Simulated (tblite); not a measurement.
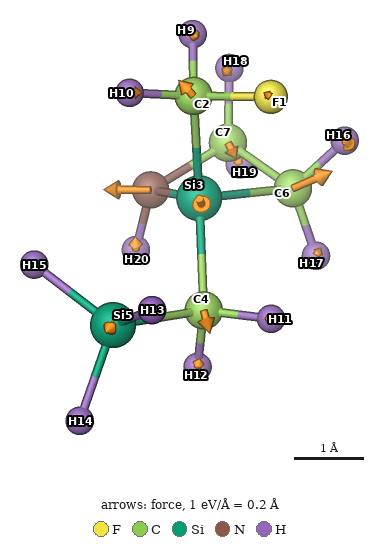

Starting geometry of C₄H₁₂FNSi₂ with the computed forces as orange arrows. Style: ball-and-stick. Shown from a free direction.

Computed with GFN2-xTB geometry optimisation, gas phase in tblite. 

Is this structure relaxed? If not, where do the atoms go?

It isn't relaxed: the largest force vector, on the N atom, is 3.69 eV/Å. The final displacements have little in common with the starting forces (cosine between the two patterns 0.16). The largest move after the best rigid fit is that of an H atom, 1.49 Å. Largest moves by element: H 1.49 Å, F 0.99 Å, N 0.48 Å, C 0.45 Å, Si 0.33 Å. Among the contacts that change: C–Si 1.848 → 1.923 Å, C–Si 1.831 → 1.898 Å, N–Si 1.761 → 1.724 Å, C–Si 1.868 → 1.902 Å. Among the angles between lasting bonds that change: Si–N–H 117.8° → 136.5°, C–Si–C 118.0° → 108.4°, C–N–H 110.8° → 120.2°. Among other motions, torsion angles change about C–Si by about 45°, C–Si by about 35°, C–C by about 35°. Over 171 geometry steps the energy falls by 1.504 eV.

Time and hardware: the GFN2-xTB geometry optimisation behind this (20 atoms in its input) needed 2.7 s of wall time on one thread of Arm Neoverse N1, with a peak memory of 0.18 GiB. The host was shared with other jobs.
